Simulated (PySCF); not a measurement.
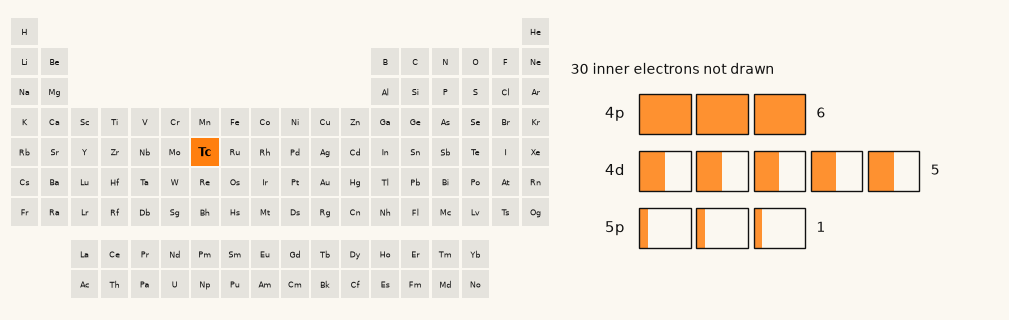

Figure 1. Left, the place of technetium in the periodic table; right, the outer shells of the nominal configuration: a box for each of the 2l + 1 orbitals, shaded by the share of the shell that is filled, with the electron count at the right.

Tc⁺: atomic calculation

System: Tc⁺, configuration 1s2 2s2 2p6 3s2 3p6 3d10 4s2 4p6 4d5 5p1, multiplicity 7.
Method: unrestricted HF, aug-cc-pwCVTZ-PP with ECP28, scalar-relativistic core potential (PySCF).

### Input
```python
from pyscf import gto, scf, dft, mp, cc
import basis_set_exchange as bse
txt = bse.get_basis("aug-cc-pwCVTZ-PP", elements=["Tc"], fmt="nwchem", header=False)
cut = txt.index("\nECP")
mol = gto.M(atom="Tc 0 0 0", charge=1, spin=6, symmetry="D2h",
            basis=gto.basis.parse(txt[:cut]),
            ecp={"Tc": gto.basis.parse_ecp(txt[cut:])})
mf = scf.UHF(mol)
mf.irrep_nelec = {'Ag': (3, 1), 'B1g': (1, 0), 'B2g': (1, 0), 'B3g': (1, 0), 'B1u': (1, 1), 'B2u': (2, 1), 'B3u': (1, 1)}
mf.kernel()
```

The script is an equivalent of what the driver set up; the driver started from orbitals of its own, so the log can be shorter than this script's would be, and it computed the properties (radii, ⟨L²⟩, response) afterwards. It held the occupations shell by shell, which the script's counts by irreducible representation don't always enforce.

Launched within a batch (the task file carries these settings):
```bash
OMP_NUM_THREADS=1 python <driver script> TASK.json OUT
```

### The program's output (extracts)
```
damping factor = 0
level_shift factor = 0
DIIS = <class 'pyscf.scf.diis.CDIIS'>
diis_start_cycle = 1
diis_space = 10
diis_damp = 0
SCF conv_tol = 1e-09
SCF conv_tol_grad = None
number electrons alpha = 10  beta = 4
cycle= 1 E= -79.4824466179037  delta_E= -0.000571  |g|= 0.00613  |ddm|= 0.0377
cycle= 2 E= -79.4825289784117  delta_E= -8.24e-05  |g|= 0.0034  |ddm|= 0.0181
cycle= 3 E= -79.4825732075778  delta_E= -4.42e-05  |g|= 0.00212  |ddm|= 0.015
cycle= 4 E= -79.4825961831391  delta_E= -2.3e-05  |g|= 0.000455  |ddm|= 0.0168
cycle= 5 E= -79.4825967990258  delta_E= -6.16e-07  |g|= 0.0001  |ddm|= 0.00258
cycle= 6 E= -79.4825968107795  delta_E= -1.18e-08  |g|= 2.18e-05  |ddm|= 0.000255
cycle= 7 E= -79.4825968117106  delta_E= -9.31e-10  |g|= 3.48e-06  |ddm|= 7.37e-05
converged SCF energy = -79.4825968117106  <S^2> = 12.000858  2S+1 = 7.0002451
```

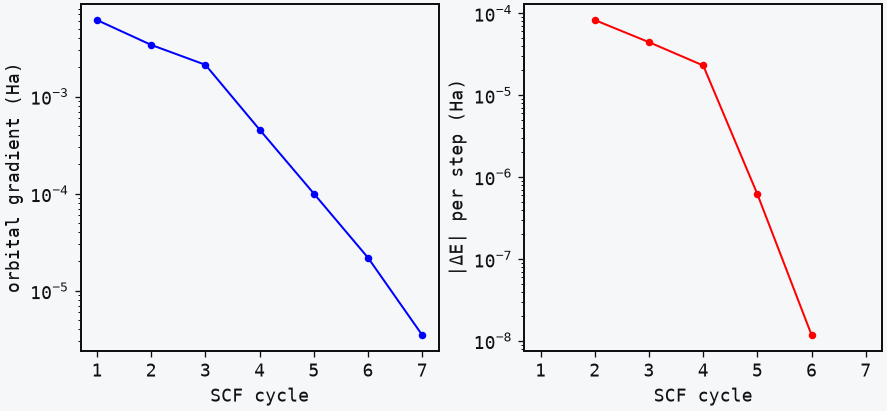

Figure 2. Convergence: orbital gradient and change of the energy from step to step (the smallest changes aren't drawn) against the SCF cycle. The residual falls at every step. It goes from 0.0061 to 3.5×10⁻⁶ in 7 steps.

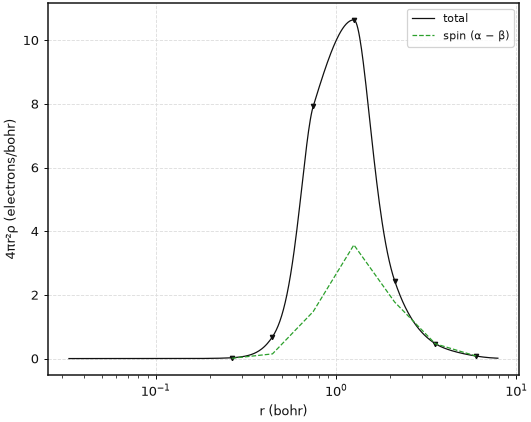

Figure 3. Spherically averaged radial density 4πr²ρ of the mean field (valence electrons alone, under a core potential) and its spin part; markers are the stored points, which are sparse, and the line is a monotone interpolation between them. The largest stored value is 10.6 electrons/bohr at r = 1.3 bohr. Root-mean-square radii of the shells: 4s 1.14, 4p 1.27, 4d 1.76, 5p 4.14 bohr.

### Results in brief

| quantity | value |
| --- | --- |
| outcome | converged |
| total energy (valence electrons, under a core potential) | −79.482597 hartree |
| ⟨S²⟩ | 12.001 |
| ⟨L²⟩ | 2.01 |
| SCF iterations | 7 |
| hardware | 1 CPU thread, shared host |
| CPU time | 49 s (integrals apart) |

### Notes

This is not the ground configuration of the species. Limits: unstable response matrix: no polarizability.
